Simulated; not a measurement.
## Run report: Og, atomic calculation

Atomic oganesson (Og) in the configuration [Rn] 5f14 6d10 7s2 7p6. Computed at this level: Dirac Kohn-Sham, BLYP, spin-unpolarised, spherical densities, point nucleus (the in-house radial solver).

**Log**
```
1s1/2   1   2.0000       -8264.22043914
2s1/2   1   2.0000       -1729.11023479
2p1/2   1   2.0000       -1674.29860109
2p3/2   1   4.0000       -1124.37973102
3s1/2   1   2.0000        -468.83371606
3p1/2   1   2.0000        -445.38617137
3p3/2   1   4.0000        -310.89069435
3d3/2   1   4.0000        -280.30759138
3d5/2   1   6.0000        -259.39677166
4s1/2   1   2.0000        -137.96592422
4p1/2   1   2.0000        -126.99649151
4p3/2   1   4.0000         -87.97301040
4d3/2   1   4.0000         -72.90649382
4d5/2   1   6.0000         -67.11513625
4f5/2   1   6.0000         -47.43265559
4f7/2   1   8.0000         -45.69962400
5s1/2   1   2.0000         -38.16431194
5p1/2   1   2.0000         -33.26926258
5p3/2   1   4.0000         -21.64543960
5d3/2   1   4.0000         -15.11955772
5d5/2   1   6.0000         -13.57378709
5f5/2   1   6.0000          -5.74105432
5f7/2   1   8.0000          -5.38195702
6s1/2   1   2.0000          -8.17702350
6p1/2   1   2.0000          -6.30837730
6p3/2   1   4.0000          -3.52996386
6d3/2   1   4.0000          -1.42385284
6d5/2   1   6.0000          -1.16920117
7s1/2   1   2.0000          -1.01446442
7p1/2   1   2.0000          -0.53529580
7p3/2   1   4.0000          -0.19600025
Etot -55200.9357668158
Ekin 88826.23731880612
Encl -162357.2413088671
Eh 19125.794905292118
Exc -795.7266820469475
err 1.2351870499518172e-09
it 15
```

**Orbitals**

```tsv
orbital	occupation	energy (eV)	⟨r⟩ (bohr)	outer maximum (bohr)
1s	2	−224880.9	0.008649	0.00435
2s	2	−47051.5	0.03558	0.0306
2p1/2	2	−45560.0	0.02722	0.0191
2p3/2	4	−30595.9	0.04196	0.0325
3s	2	−12757.6	0.09574	0.0895
3p1/2	2	−12119.6	0.08837	0.0812
3p3/2	4	−8459.8	0.1147	0.107
3d3/2	4	−7627.6	0.09743	0.0804
3d5/2	6	−7058.5	0.1042	0.0864
4s	2	−3754.2	0.2060	0.199
4p1/2	2	−3455.8	0.2019	0.194
4p3/2	4	−2393.9	0.2493	0.241
4d3/2	4	−1983.9	0.2401	0.227
4d5/2	6	−1826.3	0.2519	0.238
4f5/2	6	−1290.7	0.2307	0.193
4f7/2	8	−1243.6	0.2362	0.198
5s	2	−1038.5	0.4044	0.395
5p1/2	2	−905.303	0.4102	0.398
5p3/2	4	−589.002	0.5001	0.483
5d3/2	4	−411.424	0.5224	0.495
5d5/2	6	−369.362	0.5471	0.518
6s	2	−222.508	0.7990	0.764
6p1/2	2	−171.660	0.8431	0.797
5f5/2	6	−156.222	0.6067	0.542
5f7/2	8	−146.451	0.6208	0.553
6p3/2	4	−96.055	1.056	0.984
6d3/2	4	−38.745	1.264	1.12
6d5/2	6	−31.816	1.346	1.18
7s	2	−27.605	1.788	1.61
7p1/2	2	−14.566	2.086	1.81
7p3/2	4	−5.333	3.002	2.46
```

**Slater integrals of the outer shells (hartree)**

```
       integral   value
F0(7p3/2,7p3/2)  0.3014
F2(7p3/2,7p3/2)  0.1616
F0(7p3/2,7p1/2)  0.3466
F2(7p3/2,7p1/2)  0.1680
G0(7p3/2,7p1/2)  0.2483
G2(7p3/2,7p1/2)  0.1405
F0(7p3/2,7s1/2)  0.3597
G1(7p3/2,7s1/2)  0.1331
F0(7p3/2,6d5/2)  0.3748
F2(7p3/2,6d5/2)  0.1190
G1(7p3/2,6d5/2)  0.0413
G3(7p3/2,6d5/2)  0.0355
F0(7p1/2,7p1/2)  0.4323
F2(7p1/2,7p1/2)  0.2357
F0(7p1/2,7s1/2)  0.4630
G1(7p1/2,7s1/2)  0.3120
F0(7p1/2,6d5/2)  0.5035
F2(7p1/2,6d5/2)  0.2241
G1(7p1/2,6d5/2)  0.1676
G3(7p1/2,6d5/2)  0.1189
```

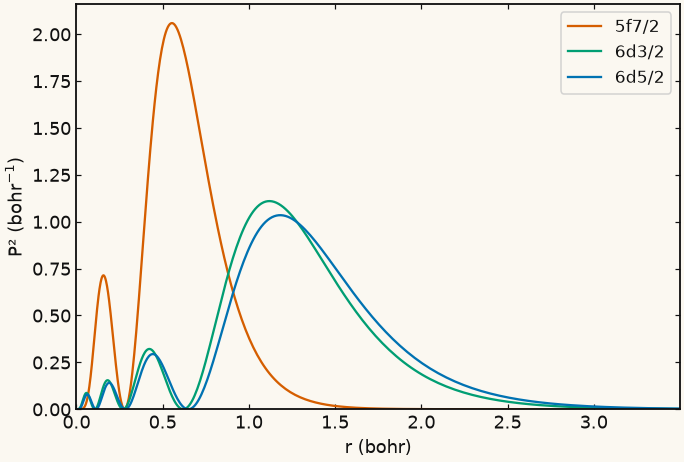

Fig. 1: The radial probability densities P² (large components) of 6d5/2, 5f7/2 and 6d3/2. 5f7/2: outer maximum at 0.553 bohr, ⟨r⟩ = 0.621 bohr, 1 node, eigenvalue −146.5 eV; 6d3/2: outer maximum at 1.12 bohr, ⟨r⟩ = 1.26 bohr, 3 nodes, eigenvalue −38.7 eV; 6d5/2: outer maximum at 1.18 bohr, ⟨r⟩ = 1.35 bohr, 3 nodes, eigenvalue −31.8 eV.

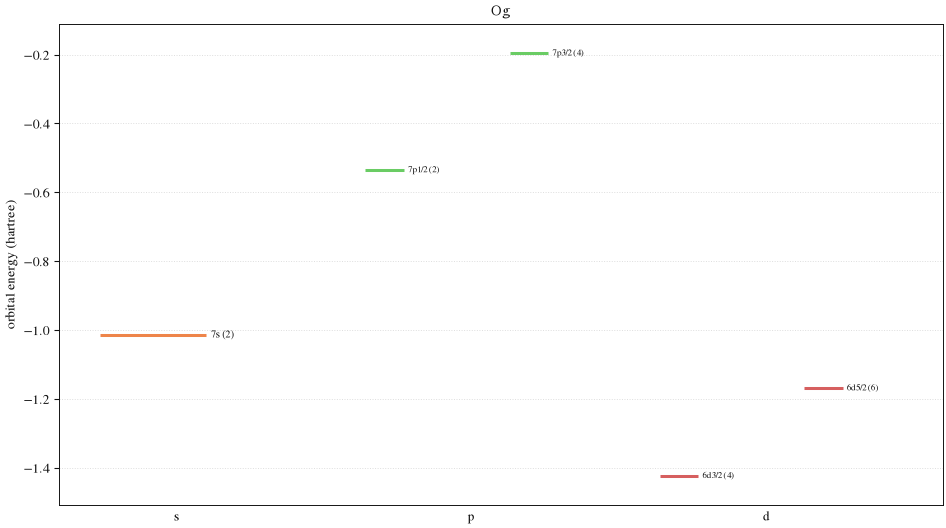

Fig. 2: The outer levels are drawn (occupations in brackets, the lower j at the left of each column). The highest occupied level is 7p3/2 at −0.196 hartree. From the top down the occupied levels run 7p3/2 (−0.196 hartree), 7p1/2 (−0.535 hartree), 7s (−1.01 hartree), 6d5/2 (−1.17 hartree), 6d3/2 (−1.42 hartree). Spin-orbit splittings: 7p 0.339 hartree, 6d 0.255 hartree.

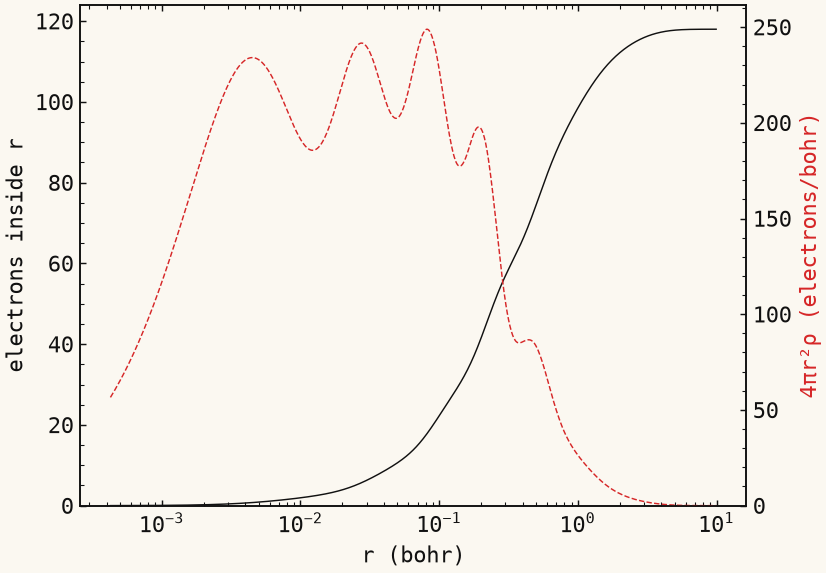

Fig. 3: The number of electrons inside radius r (solid) and the radial density 4πr²ρ (dashed). The count levels off at 118 electrons. Half of them lie within 0.321 bohr, 90 % within 1.39 bohr and 99 % within 3.53 bohr. The radial density has minima at 0.0123, 0.0490, 0.141 and 0.377 bohr, where the count stands at 2.4, 10.4, 30.2 and 63.9; these part the shells that the density resolves.

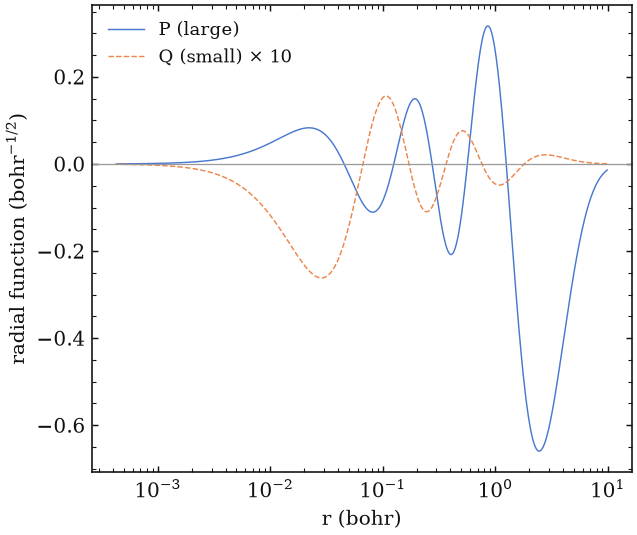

Fig. 4: The large and small radial components of the 7p3/2 spinor. The spinor has κ = −2: the large component has l = 1 and 5 radial nodes (r = 0.0453, 0.125, 0.275, 0.567 and 1.26 bohr), the small one has l = 2. The small component carries 0.0075 % of the norm; ⟨r⟩ = 3.00 bohr and the eigenvalue is −5.33 eV.

**Input file**
```
Z 118
configuration [Rn] 5f14 6d10 7s2 7p6
relativity Dirac
functional b88,lyp
spin unpolarised
j_filling energy
nucleus point
c 137.035999084
```

Energies in input and log are in hartree, lengths in bohr.

**Results in brief**

```
                       quantity                      value
                        outcome                  converged
                   total energy        −55200.9358 hartree
                 kinetic energy         88826.2373 hartree
        electron–nucleus energy       −162357.2413 hartree
                 Hartree energy         19125.7949 hartree
    exchange–correlation energy        −795.726682 hartree
radius at density 0.001 e/bohr³                  4.89 bohr
                 SCF iterations                         15
                       hardware  1 CPU thread, shared host
                      wall time                      3.5 s
```
